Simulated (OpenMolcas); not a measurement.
# AlHBrO (SMILES [OH][Al][Br]) at 6 levels

Wanted: a comparison of 6 runs (UHF/STO-3G, UHF/3-21G, UPBE0/STO-3G, UB3LYP/6-31G*) of AlHBrO. 

Program for the calculation: OpenMolcas 26.06.

10 further runs of the same task are left out: 7 for a known fault of the program, 3 set aside as unsound or not needed.

## 1. The molecule

The species is AlHBrO (4 atoms), meant as a doublet with charge 0. As SMILES, `[OH][Al][Br]`. Geometry: relaxed at PBE0-D4/def2-TZVP.

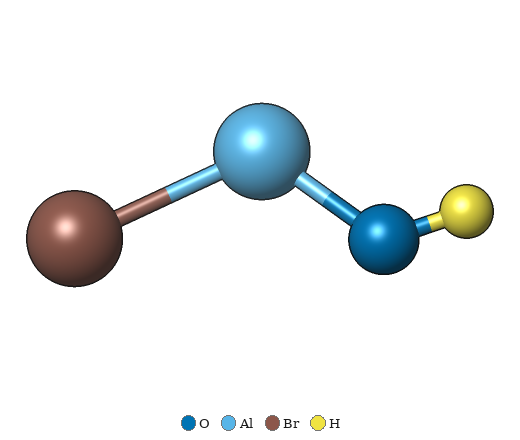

The structure, seen from a chosen angle (oxygen blue, aluminium blue, bromine brown, hydrogen yellow).

## 2. Energy and gradient at UHF/STO-3G (run 1)

Input file mol.xyz:

```xyz
4

O     -0.417900     0.558200    -0.729100
Al    -0.100700    -0.215000     0.745000
Br     1.740900    -1.539700     0.836000
H     -1.166700     1.136400    -0.872200
```

Input file mol.input:

```
>>> EXPORT MOLCAS_PRINT=2
&gateway
baslib = $CurrDir
coord = mol.xyz
basis = STO-3G
group = NoSym
&seward
&scf
uhf
spin = 2
thresholds = 1e-10 1e-07 1e-07 1e-05
prorbitals = 1 2
&alaska
```

The basis set STO-3G is read from a file made from the Basis Set Exchange's data (not shown).

On the command line:

```console
export MOLCAS_MEM=1860
pymolcas mol.input > mol.log
```

Output:

```text
--- Start Module: gateway ---
[...]
--- Stop Module: gateway /rc=_RC_ALL_IS_WELL_ ---
[...]
      Basis functions           33
[...]
--- Start Module: scf ---
[...]
       Convergence after  16 Iterations
[...]
::    Total SCF energy                              -2858.1556933767
[...]
      Total spin, S                                     0.5034698365
[...]
      Total electronic charge=   57.000000
      Total            charge=   -0.000000
[...]
      Dipole Moment (debye):
      Origin of the operator (angstrom)=    1.0318   -0.9539    0.5983
                   X= -3.9671E+00               Y=  2.2246E+00               Z=  1.4867E+00           Total=  4.7851E+00
      Quadrupole Moment (debye*angstrom):
[...]
--- Stop Module: scf /rc=_RC_ALL_IS_WELL_ ---
--- Start Module: alaska ---
[...]
 *              Molecular gradients               *
 **************************************************
  Irreducible representation: a
 ------------------------------------------------------------------------------------------
                              X                       Y                       Z
 ------------------------------------------------------------------------------------------
  O1               -4.51078657393875E-02    3.30567449539867E-02   -3.86932541978879E-03
  AL2               5.98667488563720E-03   -6.58506693129723E-03    6.39603300148117E-03
  BR3               1.15406292053741E-02   -1.05331233950317E-02    6.54133727326744E-03
  H4                2.75805616484055E-02   -1.59385546276658E-02   -9.06804485496626E-03
 ------------------------------------------------------------------------------------------
--- Stop Module: alaska /rc=_RC_ALL_IS_WELL_ ---
[...]
```

Run time: 2.3 s. Hardware: 1 thread of Intel Xeon 6975P-C (Granite Rapids), shared host; peak memory 0.37 GiB.

## 3. Energy and one-electron properties at UHF/3-21G (Cholesky decomposition) (run 2)

Input file coord.xyz:

```xyz
4

O     -0.417900     0.558200    -0.729100
Al    -0.100700    -0.215000     0.745000
Br     1.740900    -1.539700     0.836000
H     -1.166700     1.136400    -0.872200
```

Input file mol.inp:

```
>>> EXPORT MOLCAS_PRINT=2

&GATEWAY
 Coord=coord.xyz
 Basis=3-21G
 Group=NoSym

&SEWARD
 High

&SCF
 UHF
 Spin=2
 Thresholds=1e-06 0.001 0.001 0.01
 PrOrbitals=1
```

On the command line:

```console
export MOLCAS_MEM=1860
pymolcas mol.inp > mol.log
```

Output:

```text
--- Start Module: gateway ---
[...]
--- Stop Module: gateway /rc=_RC_ALL_IS_WELL_ ---
--- Start Module: seward ---
[...]
      Basis functions           47
--- Stop Module: seward /rc=_RC_ALL_IS_WELL_ ---
--- Start Module: scf ---
[...]
       Convergence after  10 Iterations
[...]
::    Total SCF energy                              -2875.7589749734
[...]
      Total spin, S                                     0.5022063602
[...]
      Total electronic charge=   57.000000
      Total            charge=   -0.000000
[...]
      Dipole Moment (debye):
      Origin of the operator (angstrom)=    1.0318   -0.9539    0.5983
                   X= -3.5705E+00               Y=  2.0952E+00               Z=  1.0894E+00           Total=  4.2808E+00
      Quadrupole Moment (debye*angstrom):
[...]
--- Stop Module: scf /rc=_RC_ALL_IS_WELL_ ---
[...]
```

Wall time 1.5 s (1 thread of Intel Xeon 6975P-C (Granite Rapids), shared host); peak memory 0.26 GiB.

Atomic charges (e):

```csv
atom,Mulliken
O1,-0.882
Al2,+0.901
Br3,-0.430
H4,+0.411
```

Run 3 isn't shown in full; the table further down has it.

## 4. Energy and gradient at UPBE0/STO-3G (run 4)

Input file geom.xyz:

```xyz
4

O     -0.417900     0.558200    -0.729100
Al    -0.100700    -0.215000     0.745000
Br     1.740900    -1.539700     0.836000
H     -1.166700     1.136400    -0.872200
```

Input file mol.inp:

```
* AlBrHO Kohn-Sham DFT

&GATEWAY
  BasLib=$CurrDir
  Coord=geom.xyz
  Basis=STO-3G
  Group=NoSym

&SEWARD
  GridInput
  Grid=UltraFine
  End of Grid

&SCF
  UHF
  Spin=2
  KSDFT=PBE0
  Thresholds=1e-10 1e-07 1e-07 1e-05
  PrOrbitals=1

&ALASKA
```

The basis set STO-3G is read from a file made from the Basis Set Exchange's data (not shown).

On the command line:

```console
export MOLCAS_MEM=1860
pymolcas mol.inp > mol.log
```

Output:

```text
--- Start Module: gateway ---
[...]
--- Stop Module: gateway /rc=_RC_ALL_IS_WELL_ ---
[...]
      Basis functions           33
[...]
--- Start Module: scf ---
[...]
       Convergence after  13 Iterations
[...]
::    Total KS-DFT energy                           -2859.9118089446
[...]
      Total spin, S                                     0.5015708368
[...]
      Total electronic charge=   57.000000
      Total            charge=   -0.000000
[...]
      Dipole Moment (debye):
      Origin of the operator (angstrom)=    1.0318   -0.9539    0.5983
                   X= -3.6122E+00               Y=  2.2610E+00               Z=  7.2398E-01           Total=  4.3225E+00
      Quadrupole Moment (debye*angstrom):
[...]
--- Stop Module: scf /rc=_RC_ALL_IS_WELL_ ---
[...]
--- Start Module: alaska ---
[...]
 *              Molecular gradients               *
 **************************************************
  Irreducible representation: a
 ------------------------------------------------------------------------------------------
                              X                       Y                       Z
 ------------------------------------------------------------------------------------------
  O1               -6.36016421126930E-02    4.32830703134357E-02    3.44415346343574E-03
  AL2               6.29094468537872E-03   -2.26719548433074E-03   -5.72855903272718E-03
  BR3               8.00188288235759E-03   -7.95655768976289E-03    6.28312203977810E-03
  H4                4.93088145449754E-02   -3.30593171393776E-02   -3.99871647047489E-03
 ------------------------------------------------------------------------------------------
--- Stop Module: alaska /rc=_RC_ALL_IS_WELL_ ---
[...]
```

Run time: 4.8 s. Hardware: 1 thread of Intel Xeon 6975P-C (Granite Rapids), shared host; peak memory 0.37 GiB.

Run 5 isn't shown in full; the table further down has it.

## 5. Energy and forces at UB3LYP/6-31G(d) (Cartesian functions) (run 6)

Input file test.inp:

```
&gateway
 baslib = $CurrDir
 coord
 4
 bohr
 O     -0.78971655     1.05484512    -1.37779932
 Al    -0.19029542    -0.40629112     1.40784596
 Br     3.28982421    -2.90961131     1.57981104
 H     -2.20474347     2.14748477    -1.64821913
 basis = 6-31Gs
 group = NoSym

&seward
 gridinput
 Grid=UltraFine
 End of Grid

&scf
 uhf
 spin = 2
 ksdft = B3LYP
 thresholds = 1e-10 1e-07 1e-07 1e-05
 prorbitals = 0

&alaska
```

The basis set 6-31G* is read from a file made from the Basis Set Exchange's data (not shown).

On the command line:

```console
export MOLCAS_MEM=1860
pymolcas test.inp > test.log
```

Output:

```text
--- Start Module: gateway ---
[...]
--- Stop Module: gateway /rc=_RC_ALL_IS_WELL_ ---
[...]
      Basis functions           71
[...]
--- Start Module: scf ---
[...]
       Convergence after  15 Iterations
[...]
::    Total KS-DFT energy                           -2892.2161290885
[...]
      Total spin, S                                     0.5008679490
[...]
      Total electronic charge=   57.000000
      Total            charge=   -0.000000
[...]
      Dipole Moment (debye):
      Origin of the operator (angstrom)=    1.0318   -0.9539    0.5983
                   X= -2.5611E+00               Y=  1.6142E+00               Z=  4.8333E-01           Total=  3.0658E+00
      Quadrupole Moment (debye*angstrom):
[...]
--- Stop Module: scf /rc=_RC_ALL_IS_WELL_ ---
[...]
--- Start Module: alaska ---
[...]
 *              Molecular gradients               *
 **************************************************
  Irreducible representation: a
 ------------------------------------------------------------------------------------------
                              X                       Y                       Z
 ------------------------------------------------------------------------------------------
  O1               -5.15336353269413E-03    6.50997938737241E-04    7.92191288510402E-03
  AL2               2.96766542387772E-03    1.05136004984097E-03   -8.37830943839890E-03
  BR3              -4.99178894077446E-03    3.68671343762728E-03   -5.04120486350068E-04
  H4                7.17748704958732E-03   -5.38907142623080E-03    9.60517039629405E-04
 ------------------------------------------------------------------------------------------
--- Stop Module: alaska /rc=_RC_ALL_IS_WELL_ ---
[...]
```

It took 16 s on 1 thread of Intel Xeon 6975P-C (Granite Rapids), shared host; peak memory 0.42 GiB.

## 6. All runs side by side

```csv
run,level,integral approximation,task,energy (Eh),dipole moment (D),HOMO energy (eV),LUMO energy (eV),wall time
1,UHF/STO-3G,none,gradient,-2858.155693,4.79,-5.22,6.03,2.3 s
2,UHF/3-21G (Cholesky decomposition),CD high,properties,-2875.758975,4.28,-8.73,0.18,1.5 s
3,UHF/3-21G (RICD fitting),RICD,properties,-2875.756540,4.30,-8.72,0.18,1.3 s
4,UPBE0/STO-3G,none,gradient,-2859.911809,4.32,-1.92,1.79,4.8 s
5,UB3LYP/6-31G* (spherical functions),none,gradient,-2892.204601,3.07,-5.96,-3.31,15 s
6,UB3LYP/6-31G* (Cartesian functions),none,gradient,-2892.216129,3.07,-5.96,-3.31,16 s
```

## 7. Results

```
                                 quantity           value
                      run 6: total energy  -2892.21613 Eh
                     run 6: dipole moment          3.07 D
run 6: HOMO energy (highest over α and β)        -5.96 eV
 run 6: LUMO energy (lowest over α and β)        -3.31 eV
                              run 6: ⟨S²⟩           0.752
          run 6: largest force on an atom      0.487 eV/Å
```

The dipole moment (its size) runs from 3.07 D (UB3LYP/6-31G*) to 4.79 D (UHF/STO-3G). The two ends differ in method and basis. Totals of different functionals can't be ranked against each other. In runs 1, 4 the basis is minimal, so the values are rough. All runs together took 41 s, the longest 16 s.
